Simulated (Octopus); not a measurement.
# SOF2 (thionyl fluoride) at SVWN5 (scalar, in the pseudopotentials, pseudodojo_pbe potentials, pseudopotentials pseudodojo_pbe, grid spacing 0.15 angstrom)

Aim: the vertical ionisation energy of SOF2 (thionyl fluoride) at SVWN5 (scalar, in the pseudopotentials, pseudodojo_pbe potentials, pseudopotentials pseudodojo_pbe, grid spacing 0.15 angstrom), from 2 runs. 

The results are computed with Octopus 16.4.

4 further runs of the same task are left out: 2 that didn't finish, 2 set aside as unsound or not needed.

### Step 1. The structure to begin with

SOF2: 4 atoms, total charge 0, spin state singlet. SMILES: `O=S(F)F`. The shape is that of a PBE0-D4/def2-TZVP optimisation.

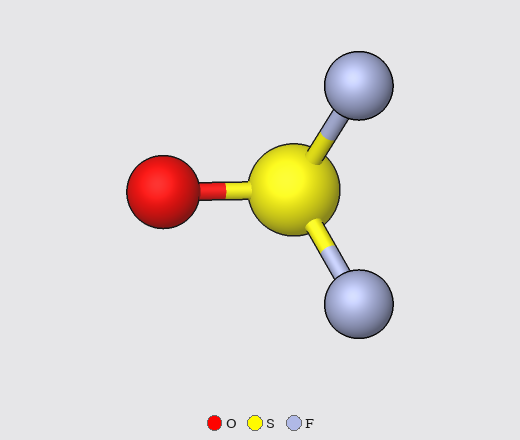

The structure, seen from a chosen angle (oxygen red, sulfur yellow, fluorine light blue).

### Step 2. Energy and gradient at SVWN5 (scalar, in the pseudopotentials, pseudodojo_pbe potentials, pseudopotentials pseudodojo_pbe, grid spacing 0.15 angstrom)

Input file geometry.xyz:

```xyz
4

O      0.932400     0.066600    -1.017800
S     -0.151300    -0.426200    -0.245700
F     -1.124400     0.804200     0.000400
F      0.343300    -0.444600     1.263100
```

Command:

```
$ OMP_NUM_THREADS=1 octopus > gs.log
```

What it wrote:

```text
Version                : 16.4
************************** Calculation Mode **************************
Input: [CalculationMode = gs]
Input: [SpinComponents = unpolarized]
******************************* Space ********************************
Octopus will run in 3 dimension(s).
Octopus will treat the system as periodic in 0 dimension(s).
Input: [AllElectronType = no]
Input: [PseudopotentialSet = pseudodojo_pbe]
Reading Coordinates from geometry.xyz
****************************** Species *******************************
  Species 'O'
    type             : pseudopotential
    file format      : UPF2
    valence charge   : 6.0
    atomic number    :   8
    form on file     : kleinman-bylander
    lmax             : 2
    llocal           : -1
    projectors per l : 2
    total projectors : 6
    application form : kleinman-bylander
    orbitals         :  4
    bound orbitals   :  4
  Species 'S'
    type             : pseudopotential
    file format      : UPF2
    valence charge   : 6.0
    atomic number    :  16
    form on file     : kleinman-bylander
    lmax             : 2
    llocal           : -1
    projectors per l : 2
    total projectors : 6
    application form : kleinman-bylander
    orbitals         :  4
    bound orbitals   :  4
  Species 'F'
    type             : pseudopotential
    file format      : UPF2
    valence charge   : 7.0
    atomic number    :   9
    form on file     : kleinman-bylander
    lmax             : 2
    llocal           : -1
    projectors per l : 2
    total projectors : 6
    application form : kleinman-bylander
    orbitals         :  4
    bound orbitals   :  4
***************************** Symmetries *****************************
Symmetry elements :
Symmetry group    : C1
Input: [CurvMethod = curv_affine]
Input: [DerivativesStencil = stencil_star]
Input: [SmearingFunction = semiconducting]
Input: [SymmetrizeDensity = no]
******************************* States *******************************
Total electronic charge  =       26.000
Number of states         =       13
States block-size        =        4
************************** Parallelization ***************************
Info: Octopus will run in *serial*
******************************** Grid ********************************
Simulation Box:
  Type = minimum
  Radius  [A] =   5.000
Main mesh:
  Spacing [A] = ( 0.150, 0.150, 0.150)    volume/point [A^3] =      0.00337
  # inner mesh =     247141
  # total mesh =     319098
  Grid Cutoff [eV] =  1671.245006    Grid Cutoff [Ry] =   122.834253
Input: [StatesPack = yes]
** Warning:
**   The XCFunctional that you selected does not match the one used
**   to generate the pseudopotentials.
Input: [StatesOrthogonalization = cholesky_serial]
**************************** Theory Level ****************************
Input: [TheoryLevel = kohn_sham]
Exchange-correlation:
  Exchange
    Slater exchange (LDA)
  Correlation
    Vosko, Wilk & Nusair (VWN5) (LDA)
****************************** Hartree *******************************
Input: [DressedOrbitals = no]
The chosen Poisson solver is 'interpolating scaling functions'
Input: [FilterPotentials = filter_TS]
Info: Pseudopotential for O
  Radii for localized parts:
    local part     =  1.2 A
    non-local part =  1.1 A
    orbitals       =  3.8 A
Info: Pseudopotential for S
  Radii for localized parts:
    local part     =  1.2 A
    non-local part =  1.2 A
    orbitals       =  4.6 A
Info: Pseudopotential for F
  Radii for localized parts:
    local part     =  1.2 A
    non-local part =  1.2 A
    orbitals       =  3.5 A
Input: [RelativisticCorrection = non_relativistic]
Input: [DFTULevel = dft_u_none]
Input: [MagneticConstrain = 0]
****************** Approximate memory requirements *******************
Mesh
  global  :       2.4 MiB
  local   :       9.7 MiB
  total   :      12.2 MiB
States
  real    :      31.6 MiB (par_kpoints + par_states + par_domains)
  complex :      63.3 MiB (par_kpoints + par_states + par_domains)
Info: Generating external potential
      done.
Input: [InteractionTiming = timing_exact]
Info: Octopus initialization completed.
Info: Starting calculation mode.
Info: Allocating ground state wave-functions
      Block       1 contains       4 states:       1 -       4
      Block       2 contains       4 states:       5 -       8
      Block       3 contains       4 states:       9 -      12
      Block       4 contains       1 states:      13 -      13
Info: Ground-state allocation done.
**************************** Eigensolver *****************************
Input: [Eigensolver = cg]
Input: [Preconditioner = pre_filter]
Input: [PreconditionerFilterFactor = 0.5000]
Input: [SubspaceDiagonalization = standard]
Input: [MixField = potential] (what to mix during SCF cycles)
Input: [MixingScheme = broyden]
Info: Mixing uses    4 steps and restarts after   20 steps.
Input: [LCAOStart = lcao_states]
Input: [LCAOScaleFactor = 1.000]
Input: [LCAOMaximumOrbitalRadius = 10.58 A]
Info: Double-precision storage for     3 extra orbitals will be allocated.
Info: Unnormalized total charge =     25.999329
Info: Renormalized total charge =     26.000000
Info: Setting up Hamiltonian.
Info: Performing initial LCAO calculation with     16 orbitals.
Info: Getting Hamiltonian matrix elements.
Eigenvalues [eV]
 #st  Spin   Eigenvalue      Occupation
   1   --   -32.977273       2.000000
   2   --   -31.653551       2.000000
   3   --   -29.206749       2.000000
   4   --   -18.162231       2.000000
   5   --   -14.908478       2.000000
   6   --   -14.537898       2.000000
   7   --   -13.757509       2.000000
   8   --   -12.658025       2.000000
   9   --   -12.303822       2.000000
  10   --   -11.733426       2.000000
  11   --   -11.378768       2.000000
  12   --   -11.099817       2.000000
  13   --    -8.354833       2.000000
Info: Ground-state restart information will be written to 'restart/gs'.
Info: SCF using real wavefunctions.
Info: Starting SCF iteration.
*********************** SCF CYCLE ITER #    1 ************************
 etot  = -2.13701725E+03 abs_ev   =  8.31E+00 rel_ev   =  1.83E-02
 ediff =        7.85E+01 abs_dens =  3.06E+00 rel_dens =  1.18E-01
Converged eigenvectors: 0
#  State  Eigenvalue [eV]  Occupation    Error
      1      -33.143387    2.000000   ( 3.8E-02)
      2      -31.818648    2.000000   ( 4.6E-02)
      3      -29.749865    2.000000   ( 6.7E-02)
      4      -18.402864    2.000000   ( 6.3E-02)
      5      -15.289525    2.000000   ( 6.6E-02)
      6      -14.939648    2.000000   ( 6.4E-02)
      7      -14.080935    2.000000   ( 4.5E-02)
      8      -13.019813    2.000000   ( 6.7E-02)
      9      -12.660505    2.000000   ( 4.9E-02)
     10      -11.921396    2.000000   ( 3.8E-02)
     11      -11.713122    2.000000   ( 6.2E-02)
     12      -11.322254    2.000000   ( 4.6E-02)
     13       -8.825025    2.000000   ( 8.0E-02)
                                                                     ^
*********************** SCF CYCLE ITER #    2 ************************
 etot  = -2.09020890E+03 abs_ev   =  1.62E+01 rel_ev   =  3.70E-02
 ediff =        1.72E+00 abs_dens =  1.62E+00 rel_dens =  6.24E-02
Converged eigenvectors: 0
#  State  Eigenvalue [eV]  Occupation    Error
      1      -33.147175    2.000000   ( 1.9E-02)
      2      -31.592810    2.000000   ( 1.3E-02)
      3      -28.234072    2.000000   ( 2.4E-02)
      4      -18.390836    2.000000   ( 3.2E-02)
      5      -15.239275    2.000000   ( 1.9E-02)
      6      -14.208151    2.000000   ( 4.5E-02)
      7      -13.417252    2.000000   ( 3.2E-02)
      8      -12.343371    2.000000   ( 1.9E-02)
      9      -12.077051    2.000000   ( 2.8E-02)
     10      -11.449081    2.000000   ( 2.4E-02)
     11      -10.401620    2.000000   ( 2.9E-02)
     12       -9.732443    2.000000   ( 2.6E-02)
     13       -8.558175    2.000000   ( 2.5E-02)
                                                                     ^
[eigenvalue tables of the cycles between left out]
*********************** SCF CYCLE ITER #    3 ************************
 etot  = -2.08507842E+03 abs_ev   =  2.57E+00 rel_ev   =  5.91E-03
 ediff =        1.89E-01 abs_dens =  1.63E-01 rel_dens =  6.26E-03
*********************** SCF CYCLE ITER #    4 ************************
 etot  = -2.08321990E+03 abs_ev   =  1.14E+00 rel_ev   =  2.62E-03
 ediff =        6.83E-02 abs_dens =  1.27E-01 rel_dens =  4.88E-03
*********************** SCF CYCLE ITER #    5 ************************
 etot  = -2.08256843E+03 abs_ev   =  9.57E-01 rel_ev   =  2.21E-03
 ediff =        2.39E-02 abs_dens =  4.32E-02 rel_dens =  1.66E-03
*********************** SCF CYCLE ITER #    6 ************************
 etot  = -2.08152359E+03 abs_ev   =  7.35E-01 rel_ev   =  1.70E-03
 ediff =        3.84E-02 abs_dens =  5.71E-02 rel_dens =  2.20E-03
*********************** SCF CYCLE ITER #    7 ************************
 etot  = -2.08181774E+03 abs_ev   =  9.78E-02 rel_ev   =  2.26E-04
 ediff =        1.08E-02 abs_dens =  1.45E-02 rel_dens =  5.57E-04
*********************** SCF CYCLE ITER #    8 ************************
 etot  = -2.08194127E+03 abs_ev   =  6.79E-02 rel_ev   =  1.57E-04
 ediff =        4.54E-03 abs_dens =  1.80E-02 rel_dens =  6.91E-04
*********************** SCF CYCLE ITER #    9 ************************
 etot  = -2.08184412E+03 abs_ev   =  1.32E-02 rel_ev   =  3.04E-05
 ediff =        3.57E-03 abs_dens =  3.30E-03 rel_dens =  1.27E-04
*********************** SCF CYCLE ITER #   10 ************************
 etot  = -2.08186470E+03 abs_ev   =  9.16E-03 rel_ev   =  2.12E-05
 ediff =        7.56E-04 abs_dens =  1.89E-03 rel_dens =  7.28E-05
*********************** SCF CYCLE ITER #   11 ************************
 etot  = -2.08189579E+03 abs_ev   =  1.67E-02 rel_ev   =  3.86E-05
 ediff =        1.14E-03 abs_dens =  1.27E-03 rel_dens =  4.88E-05
*********************** SCF CYCLE ITER #   12 ************************
 etot  = -2.08189079E+03 abs_ev   =  4.58E-04 rel_ev   =  1.06E-06
 ediff =        1.84E-04 abs_dens =  5.34E-04 rel_dens =  2.05E-05
*********************** SCF CYCLE ITER #   13 ************************
 etot  = -2.08189439E+03 abs_ev   =  2.90E-03 rel_ev   =  6.71E-06
 ediff =        1.32E-04 abs_dens =  2.08E-04 rel_dens =  7.99E-06
*********************** SCF CYCLE ITER #   14 ************************
 etot  = -2.08189595E+03 abs_ev   =  7.71E-04 rel_ev   =  1.78E-06
 ediff =        5.74E-05 abs_dens =  1.88E-04 rel_dens =  7.25E-06
*********************** SCF CYCLE ITER #   15 ************************
 etot  = -2.08189516E+03 abs_ev   =  7.29E-05 rel_ev   =  1.69E-07
 ediff =        2.91E-05 abs_dens =  5.73E-05 rel_dens =  2.20E-06
*********************** SCF CYCLE ITER #   16 ************************
 etot  = -2.08189523E+03 abs_ev   =  7.74E-06 rel_ev   =  1.79E-08
 ediff =        2.39E-06 abs_dens =  6.29E-06 rel_dens =  2.42E-07
Converged eigenvectors: 0
#  State  Eigenvalue [eV]  Occupation    Error
      1      -32.957406    2.000000   ( 5.1E-07)
      2      -31.359601    2.000000   ( 1.2E-06)
      3      -27.890870    2.000000   ( 1.4E-06)
      4      -18.324344    2.000000   ( 2.1E-07)
      5      -15.118066    2.000000   ( 1.5E-06)
      6      -14.011549    2.000000   ( 5.4E-07)
      7      -13.249663    2.000000   ( 4.0E-07)
      8      -12.102349    2.000000   ( 6.1E-07)
      9      -11.793048    2.000000   ( 3.1E-07)
     10      -11.176759    2.000000   ( 6.0E-07)
     11      -10.181459    2.000000   ( 4.1E-07)
     12       -9.625346    2.000000   ( 2.7E-07)
     13       -8.391539    2.000000   ( 1.1E-06)
                                                                     ^
*********************** SCF CYCLE ITER #   17 ************************
 etot  = -2.08189529E+03 abs_ev   =  6.02E-06 rel_ev   =  1.39E-08
 ediff =        2.38E-06 abs_dens =  4.89E-06 rel_dens =  1.88E-07
Converged eigenvectors: 0
#  State  Eigenvalue [eV]  Occupation    Error
      1      -32.957409    2.000000   ( 3.6E-07)
      2      -31.359605    2.000000   ( 4.2E-07)
      3      -27.890864    2.000000   ( 1.1E-06)
      4      -18.324347    2.000000   ( 1.1E-07)
      5      -15.118068    2.000000   ( 8.5E-07)
      6      -14.011548    2.000000   ( 3.0E-07)
      7      -13.249661    2.000000   ( 4.7E-07)
      8      -12.102348    2.000000   ( 3.7E-07)
      9      -11.793050    2.000000   ( 3.2E-07)
     10      -11.176762    2.000000   ( 3.8E-07)
     11      -10.181456    2.000000   ( 2.4E-07)
     12       -9.625341    2.000000   ( 1.7E-07)
     13       -8.391537    2.000000   ( 7.9E-07)
                                                                     ^
Info: SCF converged in   17 iterations
** Warning:
**   Some of the states are not fully converged!
Info: Number of matrix-vector products:       3636
Octopus emitted 2 warnings.
```

Run time: 81 s. Hardware: 1 thread of Intel Xeon Platinum 8488C (Sapphire Rapids), shared host; peak memory 0.24 GiB.

[end of part 1 of 2]
